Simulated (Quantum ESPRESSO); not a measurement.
# Voltage at the next charge: Co(0001), 4 layers, one monolayer of Cl on fcc sites against an electrode

**Set-up.** Quantum ESPRESSO 7.5, PBE, GBRV ultrasoft; ESM with bc3, a metal electrode 5.89 Å above the top atoms; cell area 5.456 Å²; ions fixed. V is the potential energy of an electron at the electrode over the slab's Fermi level, divided by e, so that it equals the work function at zero charge; positive charge removes electrons.

| charge (e a cell) | V (V) |
| --- | --- |
| 0 | 4.311 |
| 0.0082 | 5.634 |
| 0.0164 | 6.966 |

One more run was made and is withheld. What is V at a charge of 0.0327 e, and what capacitance do the rows imply?

**Worked estimate.** The last two rows give dV/dq = (6.966 − 5.634)/(0.0164 − 0.0082) = 162.4 V/e, so C = 1602/(5.456 × 162.4) = 1.81 µF/cm², an effective gap of 8.854/1.81 = 4.90 Å. At constant C, V = 6.966 + 162.4 × 0.0163 = 9.61 V.

**Check.** V = 9.623 V; the estimate misses by −0.01 V, 0.4 % of the step. Over the three intervals C goes 1.82, 1.81 and 1.80 µF/cm².

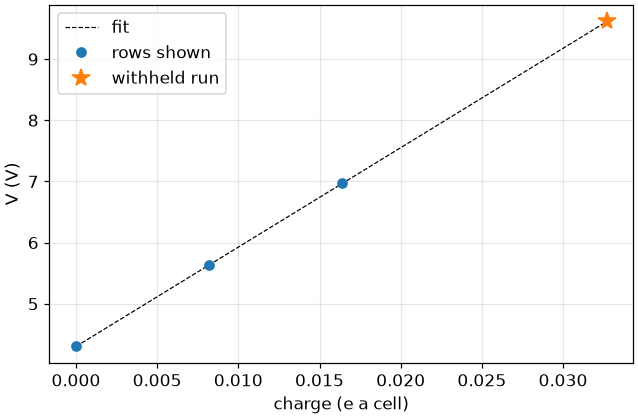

The rows shown, the fit and the withheld run.

**Limits.** Vacuum fills the gap; a dielectric or electrolyte would change C. The slab is thin.

Measured cost of this study's runs, whether or not they are used above (Quantum ESPRESSO's pw.x, SCF, PBE, spin-polarised, Co4Cl, 5 atoms, k-mesh 12×12×1, cutoff 40 Ry): 4 runs, 2.7 to 3.7 min each, on 4 MPI ranks of Arm Neoverse N1, shared host.
